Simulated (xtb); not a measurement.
# Property calculation, with input and output: CH₄F₂OTi

The run: property calculation of CH₄F₂OTi, SMILES [CH3][Ti]([OH])([F])[F]. Method and program: GFN1-xTB, ALPB solvent ethanol (xtb 6.7.1).

The run did not end well. The geometry was optimised with GFN2-xTB.

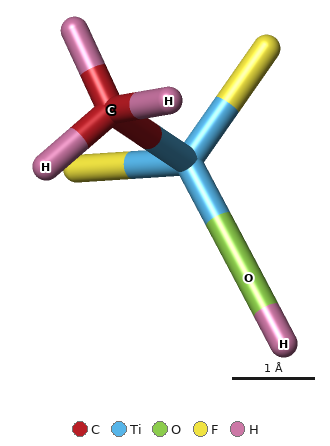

Fig. 1: The structure (stick view, seen at a tilt). Sticks mark near contacts. Bond lengths as drawn: C–H 1.10 Å, C–Ti 2.06 Å, F–Ti 1.72 Å, H–O 0.96 Å and O–Ti 1.68 Å.

## Input file (mol.json)
```
{"schema_name": "qcschema_molecule", "schema_version": 2, "symbols": ["C", "Ti", "O", "F", "F", "H", "H", "H", "H"], "geometry": [-2.12385374, 0.63840618, -0.51871092, 1.67095442, -0.2426843, -0.42037903, 2.05794388, -1.30232744, 2.55073154, 1.820976, -2.35902449, -2.88459701, 2.94187839, 2.63262282, -1.24967778, -2.65709666, 1.99905434, 0.94931904, -2.48522796, 1.49555382, -2.37752491, -3.30898225, -1.05124708, -0.33094396, 2.25045783, -1.89766297, 4.24927974], "molecular_charge": 0, "molecular_multiplicity": 1}
```

## File xtb.inp
```
$scc
   broydamp=1.0
   temp=500
$end
```

Run on 1 thread of Intel Xeon (Granite Rapids), 64 GiB of memory available, shared host.

Launched with:
```bash
xtb mol.json --alpb ethanol bar1M --iterations 50 -I xtb.inp --gfn 1 --vfukui -P 1 > xtb.out
```

## What the program printed
```
* xtb version 6.7.1
   ID    Z sym.   atoms
    1    6 C      1
    2   22 Ti     2
    3    8 O      3
    4    9 F      4, 5
    5    1 H      6-9

           -------------------------------------------------
          |                Calculation Setup                |
           -------------------------------------------------

          program call               : xtb mol.json --alpb ethanol bar1M --iterations 50 -I xtb.inp --gfn 1 --vfukui -P 1
          coordinate file            : mol.json
          omp threads                :                     1

           -------------------------------------------------
          |                 G F N 1 - x T B                 |
           -------------------------------------------------

      * Hamiltonian:
        H0-scaling (s, p, d)           1.850000    2.250000    2.000000
        zeta-weighting                 0.000000
      * Dispersion:
        s8                             2.400000
        a1                             0.630000
        a2                             5.000000
        s9                             0.000000
      * Repulsion:
        kExp                           1.500000
        rExp                           1.000000
      * Coulomb:
        alpha                          2.000000
        third order                    atomic
        anisotropic                    false
      * Halogen bond correction:
        rad-scale                      1.300000
        damping                        0.440000

      * Solvation model:               ALPB
        Solvent                        ethanol
        Parameter file                 internal GFN1-xTB/ALPB
        Dielectric constant                2.5300E+01
        Reference state                gsolv [1 bar gas/1 M solution]
        Free energy shift                  7.0008E-03 Eh       4.3931E+00 kcal/mol
        Temperature                        2.9815E+02 K
        Density                            7.8930E-01 kg/L
        Solvent mass                       4.6070E+01 g/mol
        Interaction kernel             P16
        Born radius scaling (c1)           1.6636E+00
        Born radii integrator          GBOBC
        Born offset                        0.0000E+00 a0       0.0000E+00 AA
        H-bond correction              true
        Ion screening                  false
        Surface tension                    1.0000E-05 Eh       1.5569E+01 dyn/cm
        Grid points                               230 per atom

          ...................................................
          :                      SETUP                      :
          :.................................................:
          :  # basis functions                  34          :
          :  # atomic orbitals                  33          :
          :  # shells                           19          :
          :  # electrons                        32          :
          :  # halogen bonds                     0          :
          :  max. iterations                    50          :
          :  Hamiltonian                  GFN1-xTB          :
          :  restarted?                      false          :
          :  GBSA solvation                   true          :
          :  PC potential                    false          :
          :  electronic temp.          500.0000000     K    :
          :  accuracy                    1.0000000          :
          :  -> integral cutoff          0.2500000E+02      :
          :  -> integral neglect         0.1000000E-07      :
          :  -> SCF convergence          0.1000000E-05 Eh   :
          :  -> wf. convergence          0.2000000E-04 e    :
          :  Broyden damping             1.0000000          :
          :  net charge                          0          :
          :  unpaired electrons                  0          :
          ...................................................

 iter      E             dE          RMSdq      gap      omega  full diag
   1    -22.6024541 -0.226025E+02  0.247E+01    0.44       0.0  T
   2    -12.4750751  0.101274E+02  0.322E+01    4.87       1.0  T
   3    -57.6498665 -0.451748E+02  0.214E+01    1.17       1.0  T
   4    -59.2551507 -0.160528E+01  0.226E+01    3.88       1.0  T
   5    -59.1540380  0.101113E+00  0.151E+01   11.32       1.0  T
   6    -59.5434682 -0.389430E+00  0.138E+01    3.84       1.0  T
   7    -40.9372276  0.186062E+02  0.193E+01    3.08       1.0  T
   8    -40.6768703  0.260357E+00  0.194E+01    3.21       1.0  T
   9    -39.9577005  0.719170E+00  0.211E+01    1.50       1.0  T
  10    -39.8759667  0.817337E-01  0.213E+01    1.59       1.0  T
  11    -39.0463440  0.829623E+00  0.231E+01    2.09       1.0  T
  12    -39.0451336  0.121037E-02  0.227E+01    2.17       1.0  T
  13    -43.2837248 -0.423859E+01  0.246E+01    2.84       1.0  T
  14    -58.1793233 -0.148956E+02  0.175E+01    0.24       1.0  T
  15    -58.2276631 -0.483398E-01  0.166E+01    0.47       1.0  T
  16    -58.5670236 -0.339360E+00  0.120E+01    0.24       1.0  T
  17    -43.3364519  0.152306E+02  0.199E+01    1.56       1.0  T
  18    -66.6089197 -0.232725E+02  0.468E+00    1.34       1.0  T
  19    -42.3188867  0.242900E+02  0.202E+01    2.88       1.0  T
  20    -41.8828651  0.436022E+00  0.208E+01    2.91       1.0  T
  21    -42.6744110 -0.791546E+00  0.201E+01    2.81       1.0  T
  22    -60.7435139 -0.180691E+02  0.129E+01    1.11       1.0  T
  23    -55.7839676  0.495955E+01  0.149E+01    0.77       1.0  T
  24    -45.7916243  0.999234E+01  0.170E+01    0.67       1.0  T
  25    -60.1187910 -0.143272E+02  0.132E+01    4.99       1.0  T
  26    -44.3974659  0.157213E+02  0.172E+01    1.77       1.0  T
  27    -60.7924350 -0.163950E+02  0.125E+01    2.07       1.0  T
  28    -45.2237513  0.155687E+02  0.167E+01    0.74       1.0  T
  29    -60.8253782 -0.156016E+02  0.121E+01    2.01       1.0  T
  30    -60.2049146  0.620464E+00  0.995E+00    2.15       1.0  T
  31    -60.5547781 -0.349864E+00  0.126E+01    3.17       1.0  T
  32    -65.8398160 -0.528504E+01  0.394E+00    3.03       1.0  T
  33    -62.2381907  0.360163E+01  0.978E+00    1.07       1.0  T
  34    -65.9936180 -0.375543E+01  0.438E+00    3.70       1.0  T
  35    -66.1799538 -0.186336E+00  0.485E+00    2.31       1.0  T
  36    -65.5254249  0.654529E+00  0.596E+00    1.73       1.0  T
  37    -65.8360951 -0.310670E+00  0.545E+00    2.78       1.0  T
  38    -66.4215382 -0.585443E+00  0.419E+00    3.27       1.0  T
  39    -66.4401217 -0.185835E-01  0.400E+00    1.82       1.0  T
  40    -64.1381948  0.230193E+01  0.698E+00    0.53       1.0  T
  41    -66.8884102 -0.275022E+01  0.213E+00    2.72       1.0  T
  42    -66.7133253  0.175085E+00  0.271E+00    3.36       1.0  T
  43    -66.9199853 -0.206660E+00  0.167E+00    2.79       1.0  T
  44    -66.9664394 -0.464541E-01  0.133E+00    3.00       1.0  T
  45    -67.0015391 -0.350997E-01  0.941E-01    2.96       1.0  T
  46    -67.0053350 -0.379589E-02  0.790E-01    2.90       1.0  T
  47    -67.0015768  0.375822E-02  0.740E-01    2.86       1.0  T
  48    -67.0115468 -0.997007E-02  0.520E-01    2.80       1.0  T
  49    -67.0167545 -0.520764E-02  0.380E-01    2.79       1.0  T
  50    -67.0207489 -0.399442E-02  0.242E-01    2.77       1.0  T

   *** convergence criteria cannot be satisfied within 50 iterations ***

         #    Occupation            Energy/Eh            Energy/eV
      -------------------------------------------------------------
         1        2.0000          -16.6327785            -452.6009
       ...           ...                  ...                  ...
        10        2.0000           -1.4408087             -39.2064
        11        2.0000           -1.4071879             -38.2915
        12        2.0000           -1.3049236             -35.5088
        13        2.0000           -1.2852900             -34.9745
        14        2.0000           -1.2620550             -34.3423
        15        2.0000           -1.2256769             -33.3524
        16        2.0000           -1.1415929             -31.0643 (HOMO)
        17                         -1.0397812             -28.2939 (LUMO)
        18                         -1.0354672             -28.1765
        19                         -0.9164427             -24.9377
        20                         -0.8576675             -23.3383
        21                         -0.7984018             -21.7256
       ...                                ...                  ...
        33                          1.9874626              54.0816
      -------------------------------------------------------------
                  HL-Gap            0.1018118 Eh            2.7704 eV
             Fermi-level           -1.0906871 Eh          -29.6791 eV

 SCC (total)                   0 d,  0 h,  0 min,  0.011 sec
 SCC setup                      ...        0 min,  0.000 sec (  2.332%)
 Dispersion                     ...        0 min,  0.000 sec (  0.255%)
 classical contributions        ...        0 min,  0.000 sec (  0.077%)
 integral evaluation            ...        0 min,  0.001 sec ( 13.270%)
 iterations                     ...        0 min,  0.006 sec ( 60.400%)
 molecular gradient             ...        0 min,  0.002 sec ( 22.748%)
 printout                       ...        0 min,  0.000 sec (  0.865%)

########################################################################
[ERROR] Program stopped due to fatal error
-3- Single point calculation terminated
-2- xtb_calculator_singlepoint: Electronic structure method terminated
-1- scf: Self consistent charge iterator did not converge
########################################################################
```

## Standard error
```
ERROR STOP
Error termination. Backtrace:
abnormal termination of xtb
```

## What the run reported

| quantity | value |
| --- | --- |
| outcome | not converged |
| electrons treated | 32 |
| basis functions | 34 |
| HOMO | −31.06 eV |
| LUMO | −28.29 eV |
| peak memory | 0.068 GiB |

## What went wrong

Settings chosen away from the usual ones: method = gfn1-xtb; task = vfukui; x = {"broyden_damping": 1.0, "etemp": 500, "max_iter": 50}; geo = {"prev": 1}; partner = base; sm = ALPB; solvent = ethanol. The run did not converge. Its last values are not results.

Timing: the xtb run behind this (9 atoms in its input) lasted 0.05 s of wall time on one thread of Intel Xeon 6975P-C (Granite Rapids). The machine was shared with other jobs.
